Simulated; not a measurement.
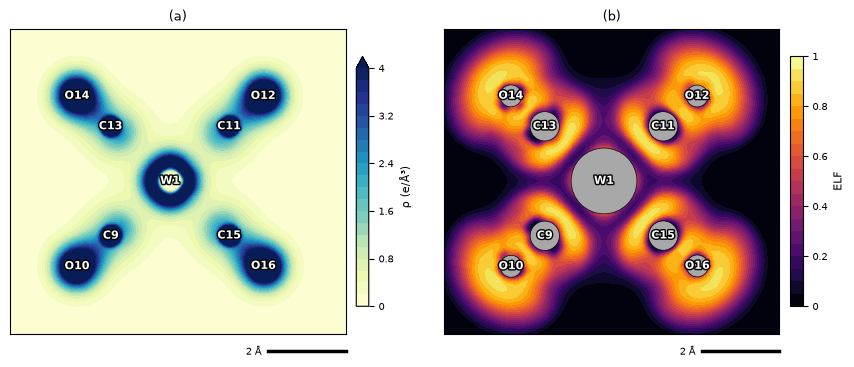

Figure 1: C6H3O5SW (charge −1, triplet). (a) electron density; (b) ELF on the plane of atoms C9, W1 and C15. Grey discs cover the atomic cores in the ELF map.

Geometry: r2SCAN-D4/def2-SVP; core potentials replace the inner electrons of W; the highest occupied orbital lies above zero, a sign that basis and functional describe the outermost electron poorly.

Theory: UKS PBE0-D4/def2-SVP.

```yaml
atoms:
  - { symbol: W, position_ang: [0.3705, 0.3410, -0.6504] }
  - { symbol: S, position_ang: [0.3203, 0.3684, 1.8954] }
  - { symbol: C, position_ang: [-0.9384, -0.8419, 2.4189] }
  - { symbol: H, position_ang: [-1.9207, -0.5666, 2.0018] }
  - { symbol: H, position_ang: [-1.0021, -0.8726, 3.5180] }
  - { symbol: H, position_ang: [-0.6787, -1.8431, 2.0382] }
  - { symbol: C, position_ang: [0.4363, 0.3450, -2.6609] }
  - { symbol: O, position_ang: [0.4665, 0.3399, -3.8249] }
  - { symbol: C, position_ang: [2.4393, 0.4112, -0.5428] }
  - { symbol: O, position_ang: [3.6062, 0.4647, -0.5153] }
  - { symbol: C, position_ang: [-1.6975, 0.2717, -0.6560] }
  - { symbol: O, position_ang: [-2.8671, 0.2124, -0.6584] }
  - { symbol: C, position_ang: [0.4627, 2.4114, -0.6028] }
  - { symbol: O, position_ang: [0.5289, 3.5780, -0.6066] }
  - { symbol: C, position_ang: [0.2742, -1.7256, -0.5938] }
  - { symbol: O, position_ang: [0.1995, -2.8939, -0.5604] }
```

Q: What does the map show?

A:
- The plane passes through W, C and O nuclei.
- C–O (1.17 Å): the density is about 3.7 e/Å³ at the midpoint; the ELF peaks at about 0.90 between the atoms (a short, multiple covalent bond).
- C–W (2.07 Å): the density is about 0.76 e/Å³ at the midpoint; the ELF peaks at about 0.90 in the valence shell of C, 0.6 Å from its nucleus, and is about 0.20 at the midpoint.
- The ELF also peaks beside O10, O16, O12 and O14, away from the bonds: non-bonding electrons, paired or unpaired.

Timing: the PBE0-D4/def2-SVP single point behind this (16 atoms in its input) took 19 s on 4 threads of Arm Neoverse V2. The command was `dft run in.yaml --threads 4 --pin off --events-out ev --progress --plain --max-ram 6963MiB`. The host was shared, and the program was a development build.
